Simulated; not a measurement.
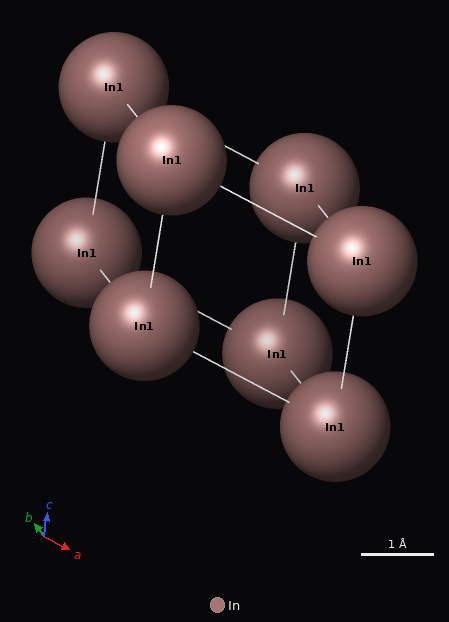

Fig. 1: The structure as given in the input (spheres-only view of the reduced cell, seen slightly off an axis; atoms are numbered from 1 in the order of the input).

# Run report: In, single-point calculation

- system: In (1 atom in the cell)
- method: DFT, r2SCAN, plane waves (500 eV) with PAW, scalar-relativistic, no spin polarisation

Figures and captions count atoms from 1; the log counts them from 0 in places.

Log:
```
Engine: dft, aarch64-unknown-linux-gnu
Pseudopotentials: kind: paw
Pseudopotential: In, paw, valence charge 13, recommended cutoff 500 eV (meta_gga), [file]
Functional definition: r2SCAN
  parameter k0 = 0.174
  parameter k1 = 0.065
  parameter a1 = 4.9479
  exchange = r2scan_x(k0 = k0, k1 = k1, a1 = a1)
  correlation = r2scan_c
Crystal: 1 atoms, lattice volume = 26.300 Å³
Basis set: ecut = 500 eV, 673 PW (Γ), exchange–correlation on 108×108×100 points (64 copies of the dense FFT grid, shifted against one another)
Bands: 11, of which v1, the nominal top of the filled ones, is band 7 counted from 1 (6 counted from 0)
Symmetry: 4 space group operations
Space group: C2/m (ITA 12), of the structure as read, at distance tolerance 3.0e-5 Å
k-points: 468 of 1694
Non-local potential: In, projectors of the file, l = 0: 2, l = 1: 2, l = 2: 2, l = 3: 2
PAW form: soft (Blöchl's): semilocal exchange-correlation on the pseudo side does not see the compensation charge
PAW frozen core: In, regenerated for the run's functional (the file was generated under x = pbe(κ = 0.804, μ = 0.2195149727645171), c = pbe(β = 0.06672455060314922))
PAW one-centre angular grid: In, 590 points (default); XC on 289 of its mesh's 2783 points in the sphere
Initial density: superposition of atomic densities (neutral atoms: chi_scale 0, normalization atom), corrected by the library's trained network
Initial wavefunctions: pseudopotential atomic-orbital guess
Functional: x = r2scan, c = r2scan; τ floored in thin density (d = 2e-4 eV/Å³)
SCF iter   1: F=—  HF=-5611.813947 eV  |F-HF|=—  |Δ(HF+E_count)|=         —  Δρ=7.88e-3  dr2=8.57e-3  dr2_τ=1.26e-3  ethr=1.77e-3  ⟨swp⟩=5.0  Hψ=28019  notcnv=0
preconditioner: auto → none  [metal: Δε(μ)=0.004 eV  Ē_g=20.777 eV  σ=0.300 eV  W_gap=0.01  n_scr=8 (ndim 8)  ℏωp=26.1 eV  f_vac=0.000  D(μ)=0.43/eV (n_scr^D=0)  sad-step TF]
SCF iter   2: F=—  HF=-5611.817780 eV  |F-HF|=—  |Δ(HF+E_count)|=   3.83e-3  S|Δr|=    0.00e0  Δρ=3.53e-3  dr2=1.75e-3  dr2_τ=7.80e-5  ethr=6.59e-5  ⟨swp⟩=2.8  Hψ=11941  notcnv=0
SCF iter   3: F=—  HF=-5611.817750 eV  |F-HF|=—  |Δ(HF+E_count)|=   3.01e-5  S|Δr|=    0.00e0  Δρ=4.00e-4  dr2=2.36e-5  dr2_τ=1.16e-6  ethr=1.35e-5  ⟨swp⟩=2.9  Hψ=8014  notcnv=0
SCF iter   4: F=—  HF=-5611.817770 eV  |F-HF|=—  |Δ(HF+E_count)|=   2.06e-5  S|Δr|=    0.00e0  Δρ=6.00e-5  dr2=9.15e-7  dr2_τ=7.75e-8  ethr=1.81e-7  ⟨swp⟩=2.0  Hψ=5769  notcnv=0
SCF iter   5: F=-5611.817771 eV  HF=-5611.817771 eV  |F-HF|=9.24e-8  |Δ(HF+E_count)|=   7.07e-7  S|Δr|=    0.00e0  Δρ=2.05e-5  dr2=6.63e-8  dr2_τ=4.58e-9  ethr=7.69e-10  ⟨swp⟩=5.1  Hψ=17071  notcnv=0
SCF 1 converged in 5 iterations: F = -5611.817771 eV  dr2 = 6.63e-8
  greatest PAW one-centre occupation: 0.982 electrons in one spin orbital (limit 2), on the In atom at site 0 (counted from 0), in its partial waves of l = 2
SCF converged after 5 iterations
Stability not checked: this state was not tested for a lower state beside it, because cold or Methfessel-Paxton smearing, or corrected tetrahedra, fill the levels in a way that the test cannot read (fill_not_monotonic; see scf.lower_state_search)
Free energy (F): -5611.817771 eV
Harris-Foulkes:  -5611.817771 eV  (|F-HF|=9.24e-8)
Internal energy: -5611.818314 eV  (E = F + TS)
E sigma→0 (E₀):  -5611.817952 eV
Entropy (-TS):   0.000543 eV (0.543 meV/atom)
Fermi energy:    10.139228 eV
--- Per-component energies (eV) ---
  E_band       = -31.807058
  E_kinetic    = 241.226714
  E_local      = -1080.887020  (includes V_loc(G=0)·N_el)
  E_nonlocal   = 366.556698
  E_hartree    = 424.687979
  E_xc         = -201.519692
  E_vxc        = -107.634548  (∫ρ·V_xc dr)
  E_paw        = -4181.456980  (= ΣΔE_a)
  E_vpaw       = -308.097976  (= ΣTr[D̂ρ^β])
  E_aug_tail   = 0.000008  (compensation charges beyond the density's cutoff)
  E_vtau       = 7.649572  (kinetic-family band-sum trace: ∫τ·v_τ [+ j·A + Jᵃ·Aᵃ] dr)
  E_ewald      = -1181.391566
  E_core_change = 0.965546  (= ΣΔE_core)
  E_smearing   = 0.000543  (= −TS)
  E_closure    = -0.000000  (closes the sum)
  Σ components = -5611.817771   (vs F -5611.817771, Δ=0.00e0)
--- Stress (GPa, compression-positive) ---
        0.126348       0.020875      -0.189566
        0.020875       0.126348      -0.189566
       -0.189566      -0.189566      -0.149737
  P = ⅓ Tr σ = 0.0343 GPa (0.343 kbar)
```

This output came from the following input.

Input file:
```yaml
crystal:
  lattice:
    - [-1.6190646052, 1.6612415974, 2.5247666629]
    - [1.6612415974, -1.6190646052, 2.5247666629]
    - [1.5669310712, 1.5669310712, -2.4970521319]
  atoms:
    - { symbol: In, position: [0.0, 0.0, 0.0] }
hamiltonian:
  xc: r2scan
  pseudopotentials:
    kind: paw
    paw:
      In: "pseudopotentials/In.paw"
basis:
  ecutwfc: 500
  fft_grid_basis: typed
kpoints:
  mp_grid: { grid: [11, 11, 14], shift: [0, 0, 0] }
magnetization:
  spin_polarized: false
scf:
  occupations: { method: cold, width: 0.3 }
  lower_state_search: "off"
output:
  stress: true
```

Run as:
```bash
dft run input.yaml --threads 2 --pin off --max-ram 5120MiB --backend cpu --events-out ev --progress --plain --runs-dir out
```

Key numbers:

```json
{"quantity": "outcome", "value": "converged"}
{"quantity": "space group (tolerance 0.01 Å)", "value": "C2/m (12)"}
{"quantity": "electrons treated", "value": "13"}
{"quantity": "free energy", "value": "−5611.8178 eV"}
{"quantity": "Fermi energy", "value": "10.139 eV"}
{"quantity": "pressure", "value": "0.03 GPa"}
{"quantity": "hardware", "value": "2 threads of Arm Neoverse N1, 98 GiB of memory available, shared host"}
{"quantity": "wall time", "value": "12 s (CPU time 23 s)"}
{"quantity": "peak memory", "value": "0.55 GiB"}
```
